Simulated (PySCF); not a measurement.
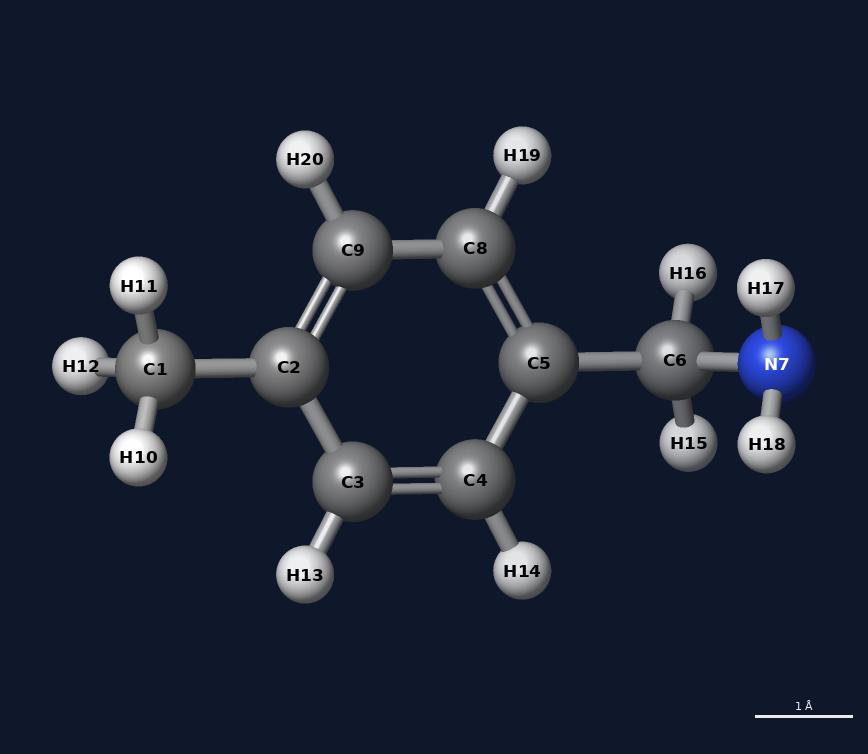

The atoms are numbered. The computed structure is the end point of a PBE0-D3(BJ)/def2-SVP optimisation. No frequency run is at hand to confirm it as a minimum.

What is the geometry at C1?

C1 has 4 neighbours (C2 at 1.50, H10 at 1.10, H11 at 1.10, H12 at 1.10 Å); the arrangement is tetrahedral.

What is the geometry at C4?

C4 has 3 neighbours (C3 at 1.39, C5 at 1.40, H14 at 1.09 Å); the arrangement is trigonal planar.

How are the neighbours of atom 7 arranged?

N7 has 3 neighbours (C6 at 1.45, H17 at 1.02, H18 at 1.02 Å); the arrangement is trigonal pyramidal.

How are the neighbours of atom 5 arranged?

C5 has 3 neighbours (C4 at 1.40, C6 at 1.51, C8 at 1.40 Å); the arrangement is trigonal planar.

What is the dihedral angle C6–C5–C8–C9?

176° in size, that is anti.

The PBE0-D3(BJ)/def2-SVP geometry optimisation behind this (20 atoms in its input) took 87 s of wall time on one thread (processor not recorded).
